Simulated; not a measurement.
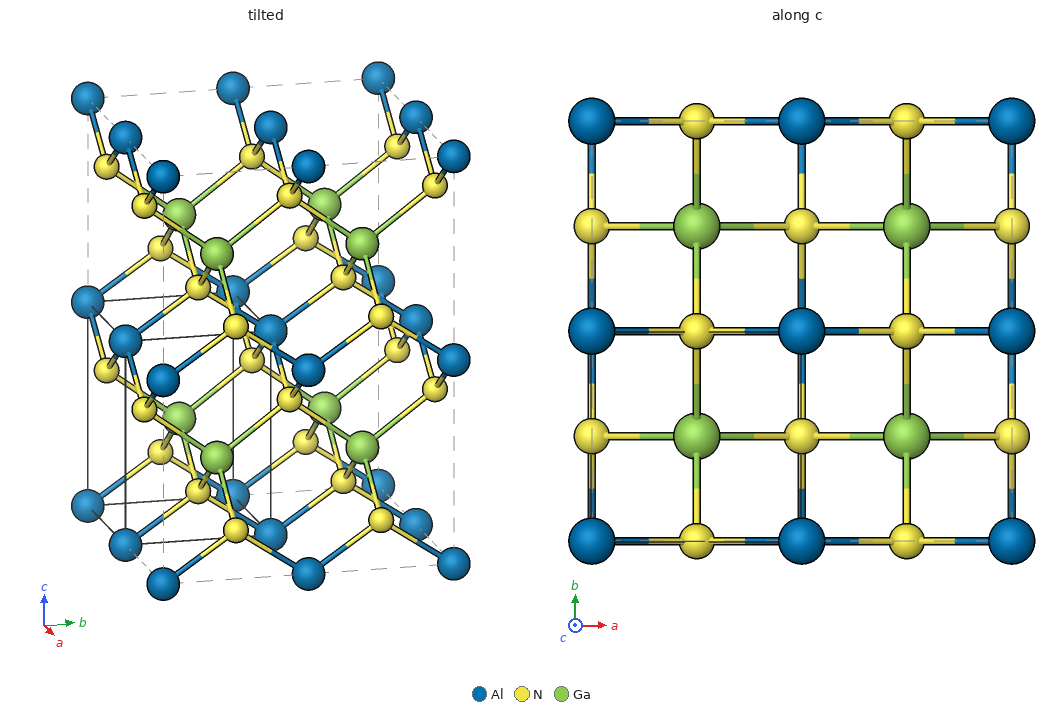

Crystal structure, ball-and-stick style, seen slightly off an axis and along the c axis. The conventional unit cell (solid box) is repeated to 2×2×2 cells.

AlGaN$_{2}$, space group P-4m2 (No. 115), a = 3.14 Å, b = 3.14 Å, c = 4.42 Å, α = 90.00°, β = 90.00°, γ = 90.00°.

Level of theory and settings: difference of finished runs, DFT, HSE06, plane waves, PAW, a 420 eV plane-wave basis.

What does the calculation say: metal or gapped?

An insulator at this level, with a gap of 4.16 eV.

The structure was taken from a structure type filled with these elements by a generator (whether the compound takes this form wasn't checked). Earlier steps of the study may have refined or changed the cell and positions. It was the input of a calculation with the program.
